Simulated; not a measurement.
# Cu3H: from the start to rest, part 2 of 2

Wanted: the geometry at rest of Cu3H (a borrowed structure type, volume estimated), relaxing cell and atoms, and its electronic structure there.

DFT, PBE, no spin polarisation, plane waves, PAW. Relaxing cell and atoms. The steps go on from the part before.

## 3. The output, continued: semilocal partner

The log, continued:

```text
relax step   3: F+E_penalty+E_count = -19889.63757055 eV  Δ(F+E_penalty+E_count) = -2.430e-4 eV  max|allowed force component| = 1.834e-29 eV/Å  Δτ_max = 0.0000 Å  P = +0.002 GPa  Ω = 42.401 Å³  energy of the carried Pulay correction = -4.277e-4 eV  (5 SCF iters, dr2 threshold 4.00e-7 eV, accepted)
Initial wavefunctions: pseudopotential atomic-orbital guess (no wavefunctions were taken with the density)
iter 1 solved again at ethr=7.40e-10 eV; its pass at ethr=3.10e-3 eV (dr2=4.29e-7 eV) is discarded
SCF iter   1: F=—  HF=-19889.637995 eV  |F-HF|=—  |Δ(HF+E_count)|=         —  Δρ=3.46e-5  dr2=3.09e-7  ethr=7.40e-10  ⟨swp⟩=4.0  Hψ=8624  notcnv=0
preconditioner: auto → Kerker (q_TF=auto, 2.875 Å⁻¹)  [metal: Δε(μ)=0.009 eV  Ē_g=9.078 eV  σ=0.024 eV  W_gap=0.27  n_scr=18 (ndim 8)  ℏωp=33.3 eV  f_vac=0.000  D(μ)=4.53/eV (n_scr^D=56)]
SCF iter   2: F=—  HF=-19889.637973 eV  |F-HF|=—  |Δ(HF+E_count)|=   2.15e-5  S|Δr|=    0.00e0  Δρ=3.14e-5  dr2=3.80e-7  ethr=5.33e-10  ⟨swp⟩=2.5  Hψ=2195  notcnv=0
SCF iter   3: F=—  HF=-19889.637973 eV  |F-HF|=—  |Δ(HF+E_count)|=   3.45e-8  S|Δr|=    0.00e0  Δρ=1.04e-5  dr2=2.31e-8  ethr=5.33e-10  ⟨swp⟩=1.3  Hψ=1235  notcnv=0
SCF iter   4: F=—  HF=-19889.637973 eV  |F-HF|=—  |Δ(HF+E_count)|=   1.08e-8  S|Δr|=    0.00e0  Δρ=3.18e-6  dr2=5.78e-9  ethr=3.98e-11  ⟨swp⟩=2.0  Hψ=2229  notcnv=0
SCF iter   5: F=—  HF=-19889.637973 eV  |F-HF|=—  |Δ(HF+E_count)|=   2.55e-9  S|Δr|=    0.00e0  Δρ=1.99e-6  dr2=1.93e-9  ethr=9.97e-12  ⟨swp⟩=2.1  Hψ=1688  notcnv=0
SCF iter   6: F=—  HF=-19889.637973 eV  |F-HF|=—  |Δ(HF+E_count)|=  1.20e-10  S|Δr|=    0.00e0  Δρ=5.50e-7  dr2=1.69e-10  ethr=3.33e-12  ⟨swp⟩=2.0  Hψ=1670  notcnv=0
SCF iter   7: F=-19889.637973 eV  HF=-19889.637973 eV  |F-HF|=0.00e0  |Δ(HF+E_count)|=  1.46e-11  S|Δr|=    0.00e0  Δρ=7.18e-8  dr2=3.43e-12  ethr=1.00e-12  ⟨swp⟩=5.0  Hψ=5068  notcnv=0
SCF 4 converged in 7 iterations: F = -19889.637973 eV  dr2 = 3.43e-12
relax step   4: F+E_penalty+E_count = -19889.63797302 eV  Δ(F+E_penalty+E_count) = -4.025e-4 eV  max|allowed force component| = 1.669e-29 eV/Å  Δτ_max = 0.0000 Å  P = -0.005 GPa  Ω = 42.401 Å³  stress off target by 5.09e-3 GPa  SCF on the basis re-selected at this cell (its energy is not comparable with the rows above)  (7 SCF iters)
basis re-selected at this cell: Δ(F+E_penalty+E_count) = -4.025e-4 eV, ΔP = -0.007 GPa vs the last step (what re-selecting the basis moved, of the pressure what is left beyond the Pulay correction that the steps carried, after the strain that the cell walked since its last selection, with what the two solves' SCF thresholds leave and, on support functions, any second-order correction that the steps lacked; it is no measure of the basis error at this ecutwfc). This SCF's stress stands 5.09e-3 GPa from its target on what of the cell is left free (relax.cell.stress_tol is 5.00e-2 GPa) and its largest allowed force component is 1.67e-29 eV/Å (relax.f_tol is 3.00e-2 eV/Å): within both
SCF converged after 7 iterations
Stability not checked: this state was not tested for a lower state beside it, because cold or Methfessel-Paxton smearing, or corrected tetrahedra, fill the levels in a way that the test cannot read (fill_not_monotonic; see scf.lower_state_search)
Free energy (F): -19889.637973 eV
Harris-Foulkes:  -19889.637973 eV  (|F-HF|=0.00e0)
Internal energy: -19889.637594 eV  (E = F + TS)
E sigma→0 (E₀):  -19889.637847 eV
Entropy (-TS):   -0.000379 eV (-0.095 meV/atom)
Fermi energy:    14.459687 eV
--- Per-component energies (eV) ---
  E_band       = -1228.049153
  E_kinetic    = 911.080718
  E_local      = -13634.843782  (includes V_loc(G=0)·N_el)
  E_nonlocal   = 1175.978515
  E_hartree    = 6020.064519
  E_xc         = -275.532226
  E_vxc        = -355.549312  (∫ρ·V_xc dr)
  E_paw        = -4993.783848  (= ΣΔE_a)
  E_vpaw       = -1364.844110  (= ΣTr[D̂ρ^β])
  E_aug_tail   = -0.000091  (compensation charges beyond the density's cutoff)
  E_ewald      = -9092.601398
  E_smearing   = -0.000379  (= −TS)
  E_closure    = -0.000000  (closes the sum)
  Σ components = -19889.637973   (vs F -19889.637973, Δ=0.00e0)
--- Forces (eV/Å), atoms counted from 1 ---
  atom   1  H      0.00000000    -0.00000000     0.00000000
  atom   2  Cu    -0.00000000    -0.00000000    -0.00000000
  atom   3  Cu     0.00000000     0.00000000    -0.00000000
  atom   4  Cu    -0.00000000     0.00000000     0.00000000
  max |Σ_I F_I| component: 1.44e-29 eV/Å
--- Stress (GPa, compression-positive) ---
       -0.005089       0.000000       0.000000
        0.000000      -0.005089       0.000000
        0.000000       0.000000      -0.005089
  P = ⅓ Tr σ = -0.0051 GPa (-0.051 kbar)
--- Band table (eV; the first three rows and the last of 35) ---
  k-point 0: bands = ["-98.5952", "-98.5724", "-98.5724", "-56.0327", "-56.0327", "-56.0327", "-55.9306", "-55.9306", "-55.9306", "-55.9113", "-55.9113", "-55.9113", "4.4527", "8.5590", "9.8357", "9.8357", "9.8357", "9.9750", "9.9750", "11.7005", "11.7005", "11.7005", "12.1572", "12.1572", "12.5467", "12.7005", "12.7005", "12.7005", "16.3122", "16.7668", "16.7668", "16.7668", "21.8301", "21.8301", "28.8329"]
  k-point 1: bands = ["-98.5945", "-98.5732", "-98.5724", "-56.0307", "-56.0307", "-56.0292", "-55.9312", "-55.9312", "-55.9307", "-55.9152", "-55.9127", "-55.9127", "4.6502", "8.6204", "9.8635", "9.8900", "9.8900", "9.9618", "10.0705", "11.6635", "11.6635", "11.6704", "12.0862", "12.1584", "12.4876", "12.4913", "12.4913", "12.7006", "14.8009", "17.1649", "17.1649", "17.3127", "21.9040", "23.0691", "27.2301"]
  k-point 2: bands = ["-98.5923", "-98.5753", "-98.5724", "-56.0256", "-56.0256", "-56.0193", "-55.9333", "-55.9333", "-55.9310", "-55.9258", "-55.9158", "-55.9158", "5.2320", "8.7146", "9.8798", "9.9347", "10.0512", "10.0512", "10.3306", "11.5265", "11.5265", "11.5936", "11.8914", "12.0833", "12.0833", "12.1513", "12.3267", "12.7009", "12.9739", "17.4328", "18.1715", "18.1715", "22.1332", "24.6553", "25.6509"]
  k-point 34: bands = ["-98.5800", "-98.5800", "-98.5800", "-56.0922", "-55.9850", "-55.9850", "-55.9850", "-55.9525", "-55.9525", "-55.8929", "-55.8929", "-55.8929", "8.2638", "9.3223", "9.3223", "9.3223", "10.8809", "10.8809", "10.8809", "11.6292", "11.6292", "11.6292", "11.9705", "11.9705", "12.5461", "12.5461", "12.5461", "12.9011", "14.1359", "14.4667", "14.4667", "14.4667", "18.0704", "18.0704", "18.0704"]
--- Relaxed structure (3 steps of the walk, 3 accepted, 1 SCFs on fresh bases) ---
  F+E_penalty+E_count = -19889.63797302 eV   max|allowed force component| = 1.669e-29 eV/Å   (the final SCF, on the basis selected at the relaxed cell)
  cell:  # Å, volume = 42.4012 Å³
    - [3.487058414125349, 2.5478448222622805e-34, 3.2901303216615278e-34]
    - [2.0663623361654715e-34, 3.487058414125349, 2.5679065925163143e-34]
    - [3.370377402677663e-34, 2.5679065925163143e-34, 3.487058414125349]
  atoms:
    - { symbol: H, position: [2.8816673260626016e-45, 2.8866861633520205e-37, -2.8145190088681057e-36] }
    - { symbol: Cu, position: [-1.0165486387776253e-45, 0.5, 0.5] }
    - { symbol: Cu, position: [0.5, 2.886686163856166e-37, 0.5] }
    - { symbol: Cu, position: [0.5, 0.5, 9.381730029896446e-37] }
--- Löwdin populations: 4 sites ---
  site symbol       q [e]
     0      H      1.2695
     1     Cu     18.7623
     2     Cu     18.7623
     3     Cu     18.7623
  spilling = 0.007647 (of n_electrons = 58.000000)
--- Bader charges: 4 sites ---
  site symbol  charge [e]  shift [e]
     0      H     -0.1180     0.0000
     1     Cu      0.0393     0.0000
     2     Cu      0.0393     0.0000
     3     Cu      0.0393     0.0000
  estimated error of the sums over rays = 1.1e-4 e
```

Run time: 12 s. Hardware: 2 threads of Arm Neoverse V1, shared host; peak memory 0.35 GiB.

Relaxation path:

```csv
step,energy from step 1 (eV/cell),largest force component (eV/Å),pressure (GPa),volume (Å³)
1,0.0000,0.0000,1.13,41.96
2,-0.0009,0.0000,0.62,42.15
3,-0.0011,0.0000,0.00,42.40
4,-0.0015,0.0000,-0.01,42.40
```

Step 1 is the start. Step 4 repeats the geometry before on a plane-wave basis chosen anew for that cell, so the energy can jump there without any move; the table keeps such jumps.

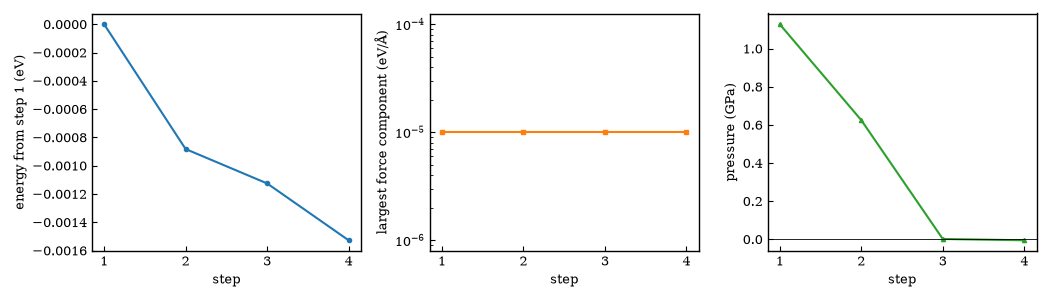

Energy, largest force and pressure along the relaxation.

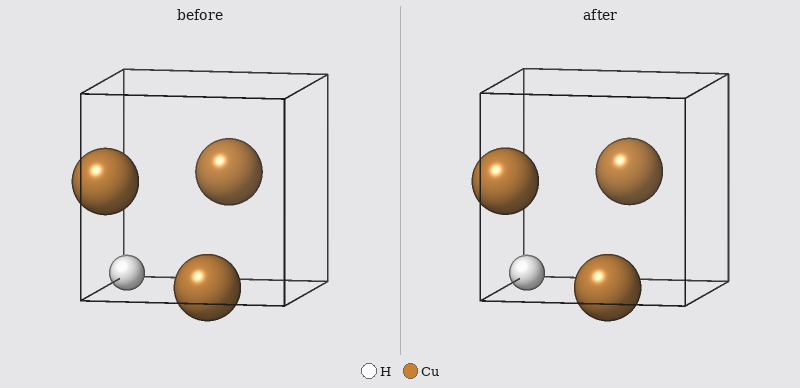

The structure before (left) and after (right), drawn at the same scale. Each atom of the cell is drawn once.

| input's cell | before | after | change |
| --- | --- | --- | --- |
| a (Å) | 3.475 | 3.487 | +0.4 % |
| b (Å) | 3.475 | 3.487 | +0.4 % |
| c (Å) | 3.475 | 3.487 | +0.4 % |
| volume (Å³/atom) | 10.49 | 10.60 | +1.1 % |

## 4. States by energy

States per cell by energy window, from dos.tsv and pdos.tsv (tetrahedra; eV from the Fermi level):

```csv
from,to,total,Cu s,Cu d,H s
-4.5,-4.0,4.90,0.18,4.69,0.01
-4.0,-3.5,4.35,0.09,4.21,0.01
-3.5,-3.0,4.30,0.12,4.11,0.02
-3.0,-2.5,6.60,0.13,6.42,0.01
-2.5,-2.0,5.11,0.18,4.88,0.04
-2.0,-1.5,2.29,0.18,1.81,0.19
-1.5,-1.0,0.47,0.09,0.19,0.13
-1.0,-0.5,0.13,0.03,0.03,0.05
-0.5,0.0,0.06,0.01,0.01,0.02
0.0,0.5,0.43,0.19,0.10,0.03
0.5,1.0,0.73,0.34,0.14,0.06
1.0,1.5,0.68,0.32,0.10,0.09
```

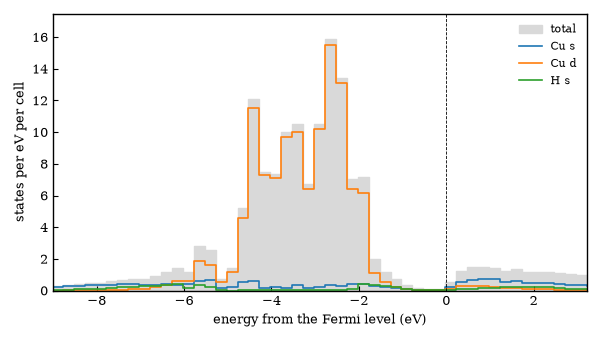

Total and projected density of states, in bins of 0.25 eV.

## 5. How the electrons are shared

By element, from the tables in the log (a charge is positive for electrons lost): Löwdin charges also hold the electrons that the projection spills.

```csv
element,atoms,Bader charge (e),Bader volume (Å³),Löwdin charge (e)
H,1,-0.12,5.2,-0.27
Cu,3,+0.04,12.4,+0.24
```

Löwdin charges rest on a small set of atomic orbitals that misses 0.8 % of the electrons, so they need not add up to the cell's charge and can differ from Bader's even in sign.

## 6. Maps of the fields

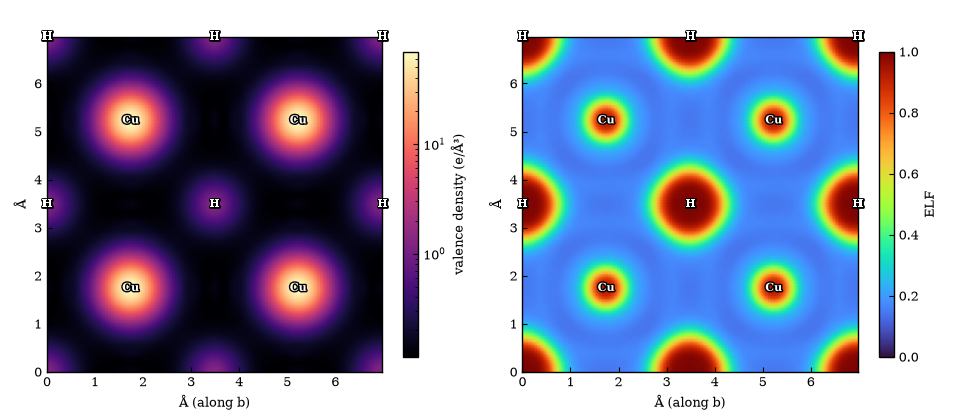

Valence density (left, log scale) and ELF (right) in the plane spanned by b and c at height 0.000 along a (axes of the input's cell); atoms within 0.2 Å are lettered, 2×2 cells. These are the smooth PAW fields, not the true ones near the nuclei.

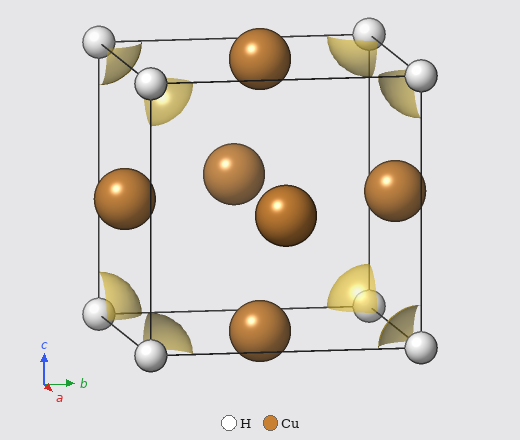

Surface of ELF = 0.85 in one cell.

## 7. Results

The summary covers parts 1 to 2.

| quantity | value |
| --- | --- |
| moves | 2 |
| energy gained | 0.3 meV/atom |
| largest move | 0.00 Å |
| space group (0.01 Å), before / after | Pm-3m / Pm-3m |
| cell | a = 3.487 Å, b = 3.487 Å, c = 3.487 Å, α = 90.00°, β = 90.00°, γ = 90.00° |
| volume | 10.60 Å³/atom (+1.1 %) |
| pressure at the end | -0.01 GPa |
| formation energy (elements from separate runs) | 0.44 eV/atom |
| character | metal |
| density of states, mean within 0.25 eV of the Fermi level | 0.3 per eV per cell |
| Bader charges | H -0.12, Cu +0.04 e |

The volume grew by 1.1 %, and the atoms end where they began within the cell. With 48 symmetry operations imposed, the end may be a saddle point towards distortions that break them. Bands cross the Fermi level: a metal; within 0.25 eV of the Fermi level the density of states averages 0.3 per eV per cell. By Bader's partition Cu gives up most (+0.04 e) and H takes most (-0.12 e). Set against separate runs on the elements (H2 molecule, Cu fcc), it forms at 0.44 eV per atom, so at this geometry it is not bound against them.
